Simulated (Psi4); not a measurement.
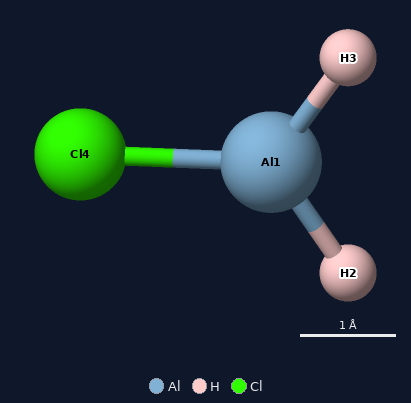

Fig. 1: The structure (ball-and-stick view, seen at an oblique angle; atoms are numbered from 1 in the order of the input). Sticks mark near contacts.

Run report: AlH$_{2}$Cl, single-point calculation (part 1 of 2)

System: AlH$_{2}$Cl, SMILES [H][Al]([H])[Cl].
Method: DLPNO-MP2/aug-pcseg-1, RHF (Psi4 1.11).

The geometry comes from this level: GFN2-xTB.

### The input (input.inp)
```
memory 1600 mb

molecule {
  0 1
  Al     0.049780     0.082930    -0.002200
  H      1.587020     0.109500     0.013310
  H     -0.651090     1.451440    -0.019500
  Cl    -0.985710    -1.643880     0.008400
  symmetry c1
}

set {
  basis           aug-pcseg-1
  scf_type        df
  freeze_core     true
  pno_convergence normal
}

energy("dlpno-mp2")
print_variables()
```

Machine: 1 thread of Intel Xeon @ 2.90GHz (Ice Lake), 16 GiB of memory available, shared host.

Run as:
```bash
psi4 -n 1 input.inp input.out
```

### Output
```
Psi4 1.11 release

   => Loading Basis Set <=

    Name: AUG-PCSEG-1
    Role: ORBITAL
    Keyword: BASIS

         ---------------------------------------------------------
                                   SCF
                              RHF Reference
                        1 Threads,   1525 MiB Core
         ---------------------------------------------------------

  ==> Geometry <==

    Molecular point group: c1
    Full point group: C1

    Geometry (in Angstrom), charge = 0, multiplicity = 1:

       Center              X                  Y                   Z               Mass
    ------------   -----------------  -----------------  -----------------  -----------------
         AL           0.552902476622     0.922029357717    -0.005766588400    26.981538530000
         H            2.090142476622     0.948599357717     0.009743411600     1.007825032230
         H           -0.147967523378     2.290539357717    -0.023066588400     1.007825032230
         CL          -0.482587523378    -0.804780642283     0.004833411600    34.968852682000

  Running in c1 symmetry.

  Rotational constants: A =      4.91164  B =      0.24372  C =      0.23220 [cm^-1]
  Rotational constants: A = 147247.39957  B =   7306.51936  C =   6961.10830 [MHz]
  Nuclear repulsion =   73.011449274731433

  Charge       = 0
  Multiplicity = 1
  Electrons    = 32
  Nalpha       = 16
  Nbeta        = 16

  ==> Algorithm <==

  SCF Algorithm Type is DF.
  DIIS enabled.
  MOM disabled.
  Fractional occupation disabled.
  Guess Type is SAD.
  Energy threshold   = 1.00e-08
  Density threshold  = 1.00e-08
  Integral threshold = 1.00e-12

  ==> Primary Basis <==

  Basis Set: AUG-PCSEG-1
    Blend: AUG-PCSEG-1
    Number of shells: 32
    Number of basis functions: 72
    Number of Cartesian functions: 76
    Spherical Harmonics?: true
    Max angular momentum: 2

   => Loading Basis Set <=

    Name: (AUG-PCSEG-1 AUX)
    Role: JKFIT
    Keyword: DF_BASIS_SCF

  ==> Integral Setup <==

  DFHelper Memory: AOs need 0.013 GiB; user supplied 1.118 GiB.
  SCF_SUBTYPE=INCORE selected. In-core MEM_DF algorithm will be used.
  Using in-core AOs.

  ==> MemDFJK: Density-Fitted J/K Matrices <==

    J tasked:                   Yes
    K tasked:                   Yes
    wK tasked:                   No
    Memory [MiB]:              1144
    Algorithm:                 Core
    Schwarz Cutoff:           1E-12
    Mask sparsity (%):       0.3472
    Fitting Condition:        1E-10

   => Auxiliary Basis Set <=

  Basis Set: (AUG-PCSEG-1 AUX)
    Blend: DEF2-UNIVERSAL-JKFIT
    Number of shells: 88
    Number of basis functions: 292
    Number of Cartesian functions: 350
    Spherical Harmonics?: true
    Max angular momentum: 4

  Minimum eigenvalue in the overlap matrix is 1.1921086566E-03.
  Reciprocal condition number of the overlap matrix is 1.7615246610E-04.
    Using symmetric orthogonalization.

  ==> Pre-Iterations <==

  SCF Guess: Superposition of Atomic Densities via on-the-fly atomic UHF (no occupation information).

   -------------------------
    Irrep   Nso     Nmo
   -------------------------
     A         72      72
   -------------------------
    Total      72      72
   -------------------------

  ==> Iterations <==

                           Total Energy        Delta E     RMS |[F,P]|

   @DF-RHF iter SAD:  -702.06991466082161   -7.02070e+02   0.00000e+00
   @DF-RHF iter   1:  -702.57323560631789   -5.03321e-01   1.86072e-03 ADIIS/DIIS
   @DF-RHF iter   2:  -702.58518852315865   -1.19529e-02   5.80748e-04 ADIIS/DIIS
   @DF-RHF iter   3:  -702.58642503777526   -1.23651e-03   1.25212e-04 ADIIS/DIIS
   @DF-RHF iter   4:  -702.58653096374485   -1.05926e-04   1.98467e-05 DIIS
   @DF-RHF iter   5:  -702.58653441768479   -3.45394e-06   5.71959e-06 DIIS
   @DF-RHF iter   6:  -702.58653465201326   -2.34328e-07   1.31152e-06 DIIS
   @DF-RHF iter   7:  -702.58653466689532   -1.48821e-08   2.16218e-07 DIIS
   @DF-RHF iter   8:  -702.58653466731403   -4.18709e-10   3.73604e-08 DIIS
   @DF-RHF iter   9:  -702.58653466732846   -1.44382e-11   6.85074e-09 DIIS
  Energy and wave function converged.

  ==> Post-Iterations <==

    Orbital Energies [Eh]
    ---------------------

    Doubly Occupied:

       1A   -104.789259     2A    -58.467957     3A    -10.535875
       4A     -8.014979     5A     -8.012892     6A     -8.012598
       7A     -4.910463     8A     -3.233324     9A     -3.232710
      10A     -3.230363    11A     -1.092426    12A     -0.598454
      13A     -0.501849    14A     -0.495947    15A     -0.484894
      16A     -0.429853

    Virtual:

      17A      0.019545    18A      0.025654    19A      0.029960
      20A      0.034100    21A      0.059126    22A      0.083120
      23A      0.088288    24A      0.099135    25A      0.112043
      26A      0.113766    27A      0.121465    28A      0.123424
      29A      0.128283    30A      0.159510    31A      0.163402
      32A      0.193459    33A      0.228477    34A      0.240186
      35A      0.244572    36A      0.247950    37A      0.260566
      38A      0.273614    39A      0.275465    40A      0.292926
      41A      0.314544    42A      0.324011    43A      0.332171
      44A      0.335050    45A      0.388168    46A      0.392673
      47A      0.441242    48A      0.529067    49A      0.616356
      50A      0.636469    51A      0.689254    52A      0.733851
      53A      0.836307    54A      0.855757    55A      0.874152
      56A      0.885291    57A      0.914128    58A      0.931791
      59A      1.015401    60A      1.123303    61A      1.123539
      62A      1.152472    63A      1.164256    64A      1.196703
      65A      1.318060    66A      1.588983    67A      2.248948
      68A      2.268524    69A      2.294518    70A      2.372274
      71A      2.718101    72A      2.896496

    Final Occupation by Irrep:
              A
    DOCC [    16 ]
    NA   [    16 ]
    NB   [    16 ]

  @DF-RHF Final Energy:  -702.58653466732846

   => Energetics <=

    Nuclear Repulsion Energy =             73.0114492747314330
    One-Electron Energy =               -1119.1082836420832791
    Two-Electron Energy =                 343.5102997000233813
    Total Energy =                       -702.5865346673285785

Computation Completed

Properties will be evaluated at   0.000000,   0.000000,   0.000000 [a0]

Properties computed using the SCF density matrix

 Multipole Moments:

 ------------------------------------------------------------------------------------
     Multipole            Electronic (a.u.)      Nuclear  (a.u.)        Total (a.u.)
 ------------------------------------------------------------------------------------

 L = 1.  Multiply by 2.5417464519 to convert [e a0] to [Debye]
 Dipole X            :         -1.6040268            1.7497338            0.1457070
 Dipole Y            :         -2.6754576            2.9182085            0.2427509
 Dipole Z            :          0.0055567           -0.0115667           -0.0060100
 Magnitude           :                                                    0.2831866

 ------------------------------------------------------------------------------------

	total time  =          0 seconds =       0.00 minutes

  //>>>>>>>>>>>>>>>>>>>>>>>>>>>>>>>>>>>//
  //             DLPNO-MP2             //
  //<<<<<<<<<<<<<<<<<<<<<<<<<<<<<<<<<<<//

   => Loading Basis Set <=

    Name: (AUG-PCSEG-1 AUX)
    Role: RIFIT
    Keyword: DF_BASIS_MP2

   --------------------------------------------
                     DLPNO-MP2
   --------------------------------------------

  DLPNO convergence set to NORMAL.

  Detailed DLPNO thresholds and cutoffs:
    T_CUT_DO     = 1.000e-02
    T_CUT_PNO    = 1.000e-08
    T_CUT_DO_IJ  = 1.000e-05
    T_CUT_PRE    = 1.000e-06
    T_CUT_DO_PRE = 3.000e-02
    T_CUT_MKN    = 1.000e-03
    T_CUT_CLMO   = 1.000e-04
    T_CUT_CPAO   = 1.000e-04
    S_CUT        = 1.000e-08
    F_CUT        = 1.000e-05

  ==> Boys Localizer <==

    Convergence =   1.000E-12
    Maxiter     =        1000

    Iteration                   Metric       Residual
    @Boys    0   1.1582263922887838E+01              -
    @Boys    1   4.2135408746772420E+01   2.637925E+00
    @Boys    2   4.3146965618005048E+01   2.400729E-02
    @Boys    3   4.3162505643730960E+01   3.601650E-04
    @Boys    4   4.3163711352251077E+01   2.793416E-05
    @Boys    5   4.3163947184581950E+01   5.463671E-06
    @Boys    6   4.3164021555562833E+01   1.722988E-06
    @Boys    7   4.3164095825638853E+01   1.720648E-06
    @Boys    8   4.3164152180299340E+01   1.305591E-06
    @Boys    9   4.3164182775825751E+01   7.088180E-07
    @Boys   10   4.3164219755730663E+01   8.567266E-07
    @Boys   11   4.3164242373400640E+01   5.239912E-07
    @Boys   12   4.3164274523821142E+01   7.448392E-07
    @Boys   13   4.3164311431124865E+01   8.550428E-07
    @Boys   14   4.3164336804407156E+01   5.878301E-07
    @Boys   15   4.3164357774093141E+01   4.858105E-07
    @Boys   16   4.3164392538585552E+01   8.053981E-07
    @Boys   17   4.3164434594565463E+01   9.743211E-07
    @Boys   18   4.3164469066029731E+01   7.986080E-07
    @Boys   19   4.3164504010414738E+01   8.095636E-07
    @Boys   20   4.3164557669630113E+01   1.243133E-06
    @Boys   21   4.3164590148114364E+01   7.524341E-07
    @Boys   22   4.3164627861672194E+01   8.737152E-07
    @Boys   23   4.3164664770549884E+01   8.550723E-07
    @Boys   24   4.3164732101049239E+01   1.559852E-06
    @Boys   25   4.3164777178482844E+01   1.044312E-06
    @Boys   26   4.3164858054846107E+01   1.873666E-06
    @Boys   27   4.3164922610462604E+01   1.495560E-06
    @Boys   28   4.3165008677335770E+01   1.993908E-06
    @Boys   29   4.3165093936716680E+01   1.975197E-06
    @Boys   30   4.3165198157858789E+01   2.414477E-06
    @Boys   31   4.3165264662635593E+01   1.540704E-06
    @Boys   32   4.3165362234627949E+01   2.260428E-06
    @Boys   33   4.3165448122270391E+01   1.989735E-06
    @Boys   34   4.3165543126514805E+01   2.200933E-06
    @Boys   35   4.3165681320567714E+01   3.201490E-06
    @Boys   36   4.3165751311666554E+01   1.621452E-06
    @Boys   37   4.3165821900029400E+01   1.635286E-06
    @Boys   38   4.3165915647135456E+01   2.171790E-06
    @Boys   39   4.3166020184893668E+01   2.421766E-06
    @Boys   40   4.3166171190404533E+01   3.498250E-06
    @Boys   41   4.3166259871997553E+01   2.054423E-06
    @Boys   42   4.3166348011888303E+01   2.041870E-06
    @Boys   43   4.3166505979890637E+01   3.659517E-06
    @Boys   44   4.3166608821268596E+01   2.382435E-06
    @Boys   45   4.3166707555957274E+01   2.287293E-06
    @Boys   46   4.3166869291252461E+01   3.746760E-06
    @Boys   47   4.3167007066948933E+01   3.191700E-06
    @Boys   48   4.3167169481235284E+01   3.762463E-06
    @Boys   49   4.3167331866929842E+01   3.761787E-06
    @Boys   50   4.3167482470795534E+01   3.488839E-06
    @Boys   51   4.3167620051528878E+01   3.187138E-06
    @Boys   52   4.3167728113545003E+01   2.503312E-06
    @Boys   53   4.3167879775004948E+01   3.513307E-06
    @Boys   54   4.3167969106108750E+01   2.069388E-06
    @Boys   55   4.3168133708892817E+01   3.813077E-06
    @Boys   56   4.3168225496329207E+01   2.126278E-06
    @Boys   57   4.3168324754759794E+01   2.299340E-06
    @Boys   58   4.3168458170132432E+01   3.090585E-06
    @Boys   59   4.3168577817032784E+01   2.771628E-06
    @Boys   60   4.3168662389006833E+01   1.959110E-06
    @Boys   61   4.3168773109886246E+01   2.564844E-06
    @Boys   62   4.3168858287754645E+01   1.973136E-06
    @Boys   63   4.3168928186879100E+01   1.619203E-06
    @Boys   64   4.3169028557484204E+01   2.325066E-06
    @Boys   65   4.3169112769225457E+01   1.950744E-06
    @Boys   66   4.3169205306425930E+01   2.143597E-06
    @Boys   67   4.3169249623970799E+01   1.026601E-06
```

Time and hardware: the Psi4 run behind this (4 atoms in its input) needed 1.8 s on one thread of Intel Xeon Platinum 8375C (Ice Lake). The machine was shared with other jobs, which can slow a run.
